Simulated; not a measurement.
# TaTl2Cl6 (started from the K2PtCl6 type) (Fm-3m): how robust is the cRPA U?

What does U in TaTl2Cl6 (started from the K2PtCl6 type) (Fm-3m) depend on besides the window?

Calculated with an electronic-structure code; constrained RPA on PBE, plane waves, PAW.

The structure was built from a prototype and need not be the compound's stable phase.

### Step 1. Starting point

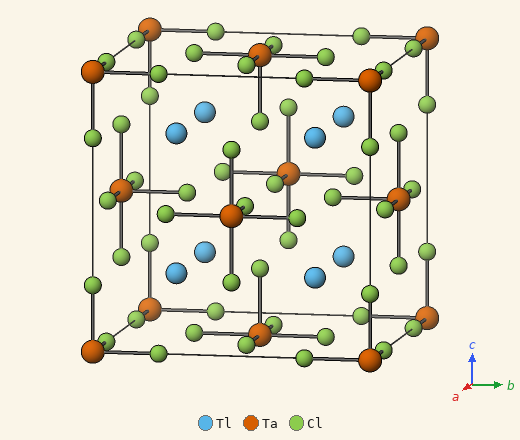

The cell as given, slightly off an axis (thallium blue, tantalum orange, chlorine green). This picture shows the conventional cell, with its axes. Some periodic images of atoms are drawn too.

The structure was relaxed with PBE. The structure type comes from a generator and need not be one that this composition takes. The structure was generated from a model, not taken from a measurement. The runs that relaxed it are not among those shown. The program's search for lower electronic states was switched off, so nothing shows that the state found is the lowest. Spin-orbit coupling is left out unless a step names it. The default PAW set here is soft_2. Its files were made with PBE.

### Step 2. Base: Ta t2g, bands v1 to c2, 2×2×2 mesh, medium accuracy

Constrained RPA screens the interaction with every transition except those inside the target bands, which a later many-body model would treat itself.

The input, input.yaml:

```yaml
crystal:
  lattice:
    - [5.08043442, 0.0, 5.08043442]
    - [5.08043442, 5.08043442, 0.0]
    - [0.0, 5.08043442, 5.08043442]
  atoms:
    - { symbol: Tl, position: [0.25, 0.25, 0.25] }
    - { symbol: Tl, position: [0.75, 0.75, 0.75] }
    - { symbol: Ta, position: [0.0, 0.0, 0.0] }
    - { symbol: Cl, position: [0.237167005, 0.237167005, 0.762832995] }
    - { symbol: Cl, position: [0.762832995, 0.762832995, 0.237167005] }
    - { symbol: Cl, position: [0.237167005, 0.762832995, 0.237167005] }
    - { symbol: Cl, position: [0.762832995, 0.237167005, 0.762832995] }
    - { symbol: Cl, position: [0.762832995, 0.237167005, 0.237167005] }
    - { symbol: Cl, position: [0.237167005, 0.762832995, 0.762832995] }
kpoints:
  mp_grid: { grid: [4, 4, 4] }
hamiltonian:
  xc: pbe
scf:
  occupations: { method: gaussian, width: 0.08 }
  n_extra_bands: 19
  max_iter: 150
  lower_state_search: "off"
output:
  crpa:
    kmesh: [2, 2, 2]
    target_bands: [v1, c2]
    projections: [{ species: Ta, l: d, shell: 5, orbitals: [dxz, dyz, dxy] }]
  local_orbitals:
    kmesh: [4, 4, 4]
    orbitals: [{ species: Ta, l: d, shell: 5, orbitals: [dxz, dyz, dxy] }]
    window: { bands: [v1, c2] }
    seedname: lo
```

Started as:

```
$ dft run input.yaml --threads 4 --pin off --max-ram 14745MiB --backend cpu --events-out ev --progress --plain --runs-dir out
```

Numbers of over 12 decimals in the logs are rounded to 6 here.

What it wrote:

```text
scf.n_extra_bands = 19 over 41 filled bands (N_el = 81.0): the run solves 60 bands
Engine: dft, aarch64-unknown-linux-gnu
Pseudopotentials: kind: paw
Pseudopotential: Tl, paw, valence charge 13, recommended cutoff 420 eV (normal), Tl.paw
Pseudopotential: Ta, paw, valence charge 13, recommended cutoff 420 eV (normal), Ta.paw
Pseudopotential: Cl, paw, valence charge 7, recommended cutoff 420 eV (normal), Cl.paw
Functional definition: PBE
  parameter kappa = 0.804
  parameter beta = 0.066725
  exchange = pbe_x(kappa = kappa, mu = beta*pi^2/3)
  correlation = pbe_c(beta = beta)
Crystal: 9 atoms, lattice volume = 262.260 Å³
Basis set: ecut = 420 eV, 5065 PW (Γ)
Bands: 60, of which v1, the nominal top of the filled ones, is band 41 counted from 1 (40 counted from 0)
Symmetry: 48 space group operations
Space group: Fm-3m (ITA 225), of the structure as read, at distance tolerance 6.4e-5 Å
k-points: 8 of 64
Non-local potential: Tl, projectors of the file, l = 0: 2, l = 1: 2, l = 2: 2, l = 3: 1
Non-local potential: Ta, projectors of the file, l = 0: 3, l = 1: 2, l = 2: 2, l = 3: 1
Non-local potential: Cl, projectors of the file, l = 0: 2, l = 1: 2, l = 2: 2
PAW form: soft (Blöchl's): semilocal exchange-correlation on the pseudo side does not see the compensation charge
PAW one-centre angular grid: Tl, 590 points (default); XC on 64 Gauss nodes
PAW one-centre angular grid: Ta, 590 points (default); XC on 64 Gauss nodes
PAW one-centre angular grid: Cl, 110 points (default); XC on 64 Gauss nodes
Initial density: superposition of atomic densities (neutral atoms: chi_scale 0, normalization atom), corrected by the library's trained network
Initial wavefunctions: pseudopotential atomic-orbital guess
Functional: x = pbe(κ = 0.804, μ = 0.219515), c = pbe(β = 0.066725)
SCF iter   1: F=—  HF=-39308.206139 eV  |F-HF|=—  |Δ(HF+E_count)|=         —  Δρ=1.56e-3  dr2=1.46e-2  ethr=1.77e-3  ⟨swp⟩=6.9  Hψ=2173  notcnv=0  defer=33
preconditioner: auto → LDOS  [insulator: Δε(μ)=0.091 eV  Ē_g=12.967 eV  σ=0.080 eV  W_gap=0.57  n_scr=58 (ndim 8)  ℏωp=19.6 eV  f_vac=0.037  D(μ)=8.14/eV (n_scr^D=58)  ε∞_Penn≈3.3  β→1.0]
SCF iter   2: F=—  HF=-39308.204182 eV  |F-HF|=—  |Δ(HF+E_count)|=   1.96e-3  Δρ=1.15e-3  dr2=1.12e-2  ethr=1.81e-5  ⟨swp⟩=2.1  Hψ=697  notcnv=0  defer=48
SCF iter   3: F=—  HF=-39308.203290 eV  |F-HF|=—  |Δ(HF+E_count)|=   8.92e-4  Δρ=9.81e-4  dr2=5.01e-3  ethr=1.39e-5  ⟨swp⟩=2.0  Hψ=550  notcnv=0  defer=48
SCF iter   4: F=—  HF=-39308.202197 eV  |F-HF|=—  |Δ(HF+E_count)|=   1.09e-3  Δρ=4.25e-4  dr2=1.06e-3  ethr=6.18e-6  ⟨swp⟩=2.1  Hψ=673  notcnv=0  defer=48
SCF iter   5: F=—  HF=-39308.202035 eV  |F-HF|=—  |Δ(HF+E_count)|=   1.62e-4  Δρ=8.81e-5  dr2=3.95e-5  ethr=1.30e-6  ⟨swp⟩=2.1  Hψ=574  notcnv=0  defer=48
SCF iter   6: F=—  HF=-39308.202032 eV  |F-HF|=—  |Δ(HF+E_count)|=   2.87e-6  Δρ=1.76e-5  dr2=8.28e-7  ethr=4.88e-8  ⟨swp⟩=2.1  Hψ=592  notcnv=0  defer=48
SCF iter   7: F=-39308.202032 eV  HF=-39308.202032 eV  |F-HF|=3.34e-9  |Δ(HF+E_count)|=   3.20e-7  Δρ=1.95e-6  dr2=1.70e-8  ethr=1.23e-10  ⟨swp⟩=10.8  Hψ=2285  notcnv=0
SCF 1 converged in 7 iterations: F = -39308.202032 eV  dr2 = 1.70e-8
[...]
NSCF: frozen V_eff on 11 k-points
NSCF: frozen V_eff on 3 k-points
[...]
cRPA screening: q 1/8
cRPA screening: q 2/8
cRPA screening: q 6/8 (q-point 4)
SCF converged after 7 iterations
Free energy (F): -39308.202032 eV
Harris-Foulkes:  -39308.202032 eV  (|F-HF|=3.34e-9)
Internal energy: -39308.175873 eV  (E = F + TS)
E sigma→0 (E₀):  -39308.188953 eV
Entropy (-TS):   -0.026159 eV (-2.907 meV/atom)
Fermi energy:    6.072243 eV
--- Per-component energies (eV) ---
  E_band       = -513.009173
  E_kinetic    = 1989.996906
  E_local      = -5186.307011  (includes V_loc(G=0)·N_el)
  E_nonlocal   = 820.205059
  E_hartree    = 1855.035820
  E_xc         = -1320.586062
  E_vxc        = -1216.416670  (∫ρ·V_xc dr)
  E_paw        = -32674.847526  (= ΣΔE_a)
  E_vpaw       = -630.564630  (= ΣTr[D̂ρ^β])
  E_aug_tail   = 0.000756  (compensation charges beyond the density's cutoff)
  E_ewald      = -4791.673816
  E_smearing   = -0.026159  (= −TS)
  E_closure    = 0.000000  (closes the sum)
  Σ components = -39308.202032   (vs F -39308.202032, Δ=0.00e0)
--- Band table (eV; the first three rows and the last of 8) ---
  k-point 0: bands = [... 37 lower, 2.6689, 2.6689, 2.6689, 5.8720, 5.8720, 5.8720, 9.1282, 9.1282, ... 15 higher]
  k-point 1: bands = [... 37 lower, 2.5223, 2.5223, 2.5751, 5.9926, 6.0380, 6.0380, 8.2263, 8.3711, ... 15 higher]
  k-point 2: bands = [... 37 lower, 2.3235, 2.3235, 2.4432, 6.1315, 6.2030, 6.2030, 7.4697, 7.6454, ... 15 higher]
  k-point 7: bands = [... 37 lower, 2.3110, 2.4177, 2.4177, 6.3185, 6.3185, 6.5038, 7.4076, 7.5860, ... 15 higher]
--- cRPA (band scheme, projected local orbitals): target bands 41..43 (1-based), 3 Wannier function(s), 2×2×2 mesh, 86 bands' worth read of 91 solved, ecut_chi 136.0 eV, v(q+G=0) probe_charge, pair densities all_electron ---
  bands read: the sum over 86 bands ends inside a degenerate multiplet in 1 slot, whose members it reads at an even weight; the widest, k=0: bands 86 to 87 (counted from 1) at 1/2 each
  χ-basis size per q: N_G = 941..960
  window electrons = 1.0000, filled by tetrahedron_uncorrected; constrained ε̄⁻¹(q = 0, 0) head = 0.259285; min gauge Gram eig = 0.6495
  Kanamori averages over each shell's own Wannier functions (sites counted from 0, functions from 1):
    Site 2, 5D, 3 of 5 d orbitals (Wannier functions 1, 2, 3; wannier90's mr 2, 3, 5):
      screened: U = 2.8896 eV, U' = 2.3592 eV, J = 0.2351 eV
      screened, to within: U = 5.9e-3 eV, U' = 5.9e-3 eV, J = 4.8e-4 eV
      bare: V = 9.5329 eV, V' = 8.7939 eV, J = 0.3295 eV
  Hermiticity witness max|P − P†| over intra, direct and exchange elements: 8.88e-15 eV (screened), 1.60e-26 eV (bare)
  Reality witness max|Im| over intra, direct and exchange elements: 3.25e-18 eV (screened), 1.05e-17 eV (bare)
```

It took 31 s on 4 threads of Arm Neoverse V1, shared host; peak memory 1.2 GiB.

This step gave:

- U: 2.890 eV
- U prime (inter-orbital): 2.359 eV
- J: 0.2351 eV
- bare V: 9.533 eV
- bare J: 0.3295 eV
- stated bound on U: 0.005897 eV
- U over bare V: 0.3031
- electrons in the window: 1.000
- head of the constrained inverse dielectric matrix: 0.2593
- least eigenvalue of the projection's overlap: 0.6495
- target functions: 3
- bands in the sums: 86
- r.m.s. miss of the model bands: 0.001154 eV
- width of the target bands: 0.6320 eV
- weight of the projected orbitals in the window: 0.7347

On the Ta t2g shell, screening brings the on-site interaction from 9.5 eV down to U = 2.89 eV.

### Step 3. Changed: 4×4×4 mesh

Edit input.yaml of step 2 so:

```diff
@@ -26,9 +26,4 @@
   crpa:
-    kmesh: [2, 2, 2]
+    kmesh: [4, 4, 4]
     target_bands: [v1, c2]
     projections: [{ species: Ta, l: d, shell: 5, orbitals: [dxz, dyz, dxy] }]
-  local_orbitals:
-    kmesh: [4, 4, 4]
-    orbitals: [{ species: Ta, l: d, shell: 5, orbitals: [dxz, dyz, dxy] }]
-    window: { bands: [v1, c2] }
-    seedname: lo
```

What it wrote:

```text
[...]
Crystal: 9 atoms, lattice volume = 262.260 Å³
Basis set: ecut = 420 eV, 5065 PW (Γ)
Bands: 60, of which v1, the nominal top of the filled ones, is band 41 counted from 1 (40 counted from 0)
Symmetry: 48 space group operations
[...]
k-points: 8 of 64
[...]
SCF iter   1: F=—  HF=-39308.206139 eV  |F-HF|=—  |Δ(HF+E_count)|=         —  Δρ=1.56e-3  dr2=1.46e-2  ethr=1.77e-3  ⟨swp⟩=6.9  Hψ=2173  notcnv=0  defer=33
[...]
SCF iter   7: F=-39308.202032 eV  HF=-39308.202032 eV  |F-HF|=3.34e-9  |Δ(HF+E_count)|=   3.20e-7  Δρ=1.95e-6  dr2=1.70e-8  ethr=1.23e-10  ⟨swp⟩=10.8  Hψ=2285  notcnv=0
SCF 1 converged in 7 iterations: F = -39308.202032 eV  dr2 = 1.70e-8
[...]
NSCF: frozen V_eff on 8 k-points
[...]
cRPA screening: q 1/64
cRPA screening: q 2/64
cRPA screening: q 10/64 (q-point 3)
cRPA screening: q 14/64 (q-point 6)
cRPA screening: q 20/64 (q-point 7)
cRPA screening: q 44/64 (q-point 8)
cRPA screening: q 56/64 (q-point 11)
cRPA screening: q 59/64 (q-point 28)
SCF converged after 7 iterations
Free energy (F): -39308.202032 eV
[...]
Internal energy: -39308.175873 eV  (E = F + TS)
E sigma→0 (E₀):  -39308.188953 eV
Entropy (-TS):   -0.026159 eV (-2.907 meV/atom)
Fermi energy:    6.072243 eV
[...]
--- Band table (eV; the first three rows and the last of 8) ---
  k-point 0: bands = [... 37 lower, 2.6689, 2.6689, 2.6689, 5.8720, 5.8720, 5.8720, 9.1282, 9.1282, ... 15 higher]
  k-point 1: bands = [... 37 lower, 2.5223, 2.5223, 2.5751, 5.9926, 6.0380, 6.0380, 8.2263, 8.3711, ... 15 higher]
  k-point 2: bands = [... 37 lower, 2.3235, 2.3235, 2.4432, 6.1315, 6.2030, 6.2030, 7.4697, 7.6454, ... 15 higher]
  k-point 7: bands = [... 37 lower, 2.3110, 2.4177, 2.4177, 6.3185, 6.3185, 6.5038, 7.4076, 7.5860, ... 15 higher]
[...]
χ-basis size per q: N_G = 931..960
[...]
Site 2, 5D, 3 of 5 d orbitals (Wannier functions 1, 2, 3; wannier90's mr 2, 3, 5):
      screened: U = 2.9452 eV, U' = 2.4142 eV, J = 0.2355 eV
      screened, to within: U = 6.4e-3 eV, U' = 6.4e-3 eV, J = 4.8e-4 eV
      bare: V = 9.4279 eV, V' = 8.6873 eV, J = 0.3303 eV
[...]
```

It took 5 min on 4 threads; peak memory 1.6 GiB; 19 min of CPU time.

This step gave:

```
U                                                 : 2.945 eV
U prime (inter-orbital)                           : 2.414 eV
J                                                 : 0.2355 eV
bare V                                            : 9.428 eV
bare J                                            : 0.3303 eV
stated bound on U                                 : 0.006370 eV
U over bare V                                     : 0.3124
electrons in the window                           : 1.0000
head of the constrained inverse dielectric matrix : 0.2874
least eigenvalue of the projection's overlap      : 0.6495
target functions                                  : 3
bands in the sums                                 : 86
width of the target bands                         : 0.6320 eV
weight of the projected orbitals in the window    : 0.7347
```

On the Ta t2g shell, screening brings the on-site interaction from 9.4 eV down to U = 2.95 eV.

### Step 4. Changed: sums over states on smooth products

Edit input.yaml of step 3 so:

```diff
@@ -26,4 +26,8 @@
   crpa:
-    kmesh: [4, 4, 4]
+    kmesh: [2, 2, 2]
     target_bands: [v1, c2]
     projections: [{ species: Ta, l: d, shell: 5, orbitals: [dxz, dyz, dxy] }]
+    accuracy: sum_over_states
+    pair_densities: pseudo
+    n_empty_bands: 82
+    ecut_chi: 136
```

What it wrote:

```text
[...]
Crystal: 9 atoms, lattice volume = 262.260 Å³
Basis set: ecut = 420 eV, 5065 PW (Γ)
Bands: 60, of which v1, the nominal top of the filled ones, is band 41 counted from 1 (40 counted from 0)
Symmetry: 48 space group operations
[...]
k-points: 8 of 64
[...]
χ-basis size per q: N_G = 941..960
[...]
U and J over all bands: no bound (output.crpa.accuracy: sum_over_states); those below are of the sums over the bands read on the sphere of ecut_chi alone
[...]
Site 2, 5D, 3 of 5 d orbitals (Wannier functions 1, 2, 3; wannier90's mr 2, 3, 5):
      screened: U = 3.0063 eV, U' = 2.3889 eV, J = 0.2711 eV
      bare: V = 9.5329 eV, V' = 8.7939 eV, J = 0.3295 eV
[...]
[key lines of the parts left out:]
SCF converged after 7 iterations
Free energy (F): -39308.202032 eV
Fermi energy:    6.072243 eV
```

It took 7.3 s on 4 threads; peak memory 0.75 GiB; 27 s of CPU time.

This variant gives U = 3.01 eV against 2.89 eV. It is a finite sum over empty states with no bound on its error and stays out of the table below.

### Step 5. Changed: sums over states

Edit input.yaml of step 4 so:

```diff
@@ -30,4 +30,3 @@
     accuracy: sum_over_states
-    pair_densities: pseudo
-    n_empty_bands: 82
+    n_empty_bands: 41
     ecut_chi: 136
```

What it wrote:

```text
[...]
Crystal: 9 atoms, lattice volume = 262.260 Å³
Basis set: ecut = 420 eV, 5065 PW (Γ)
Bands: 60, of which v1, the nominal top of the filled ones, is band 41 counted from 1 (40 counted from 0)
Symmetry: 48 space group operations
[...]
k-points: 8 of 64
[...]
k-point 2: bands = [... 37 lower, 2.3235, 2.3235, 2.4432, 6.1315, 6.2030, 6.2030, 7.4697, 7.6454, ... 15 higher]
  k-point 7: bands = [... 37 lower, 2.3110, 2.4177, 2.4177, 6.3185, 6.3185, 6.5038, 7.4076, 7.5860, ... 15 higher]
[...]
χ-basis size per q: N_G = 941..960
[...]
Site 2, 5D, 3 of 5 d orbitals (Wannier functions 1, 2, 3; wannier90's mr 2, 3, 5):
      screened: U = 3.0385 eV, U' = 2.4373 eV, J = 0.2621 eV
      bare: V = 9.5329 eV, V' = 8.7939 eV, J = 0.3295 eV
[...]
[key lines of the parts left out:]
SCF converged after 7 iterations
Free energy (F): -39308.202032 eV
Fermi energy:    6.072243 eV
```

It took 7.3 s on 4 threads; peak memory 0.73 GiB.

This variant gives U = 3.04 eV against 2.89 eV. It is a finite sum over empty states with no bound on its error and stays out of the table below.

(Continued in part 2 of 2.)

[Paths, hosts, dates, memory and timing lines, banners, echoed tables and standing remarks are left out of the program output.]

[Logs are printed without paths, hosts, clocks, repeated set-up lines and the standing remarks that a program may print on its own settings, such as how far it seeks lower states.]

[Runs of the session that timed out or met a known fault of the program may be left out.]

[Hosts, paths, dates, database ids (printed as entryN), source tags and the programs' standing remarks are cut or masked in the printed files.]
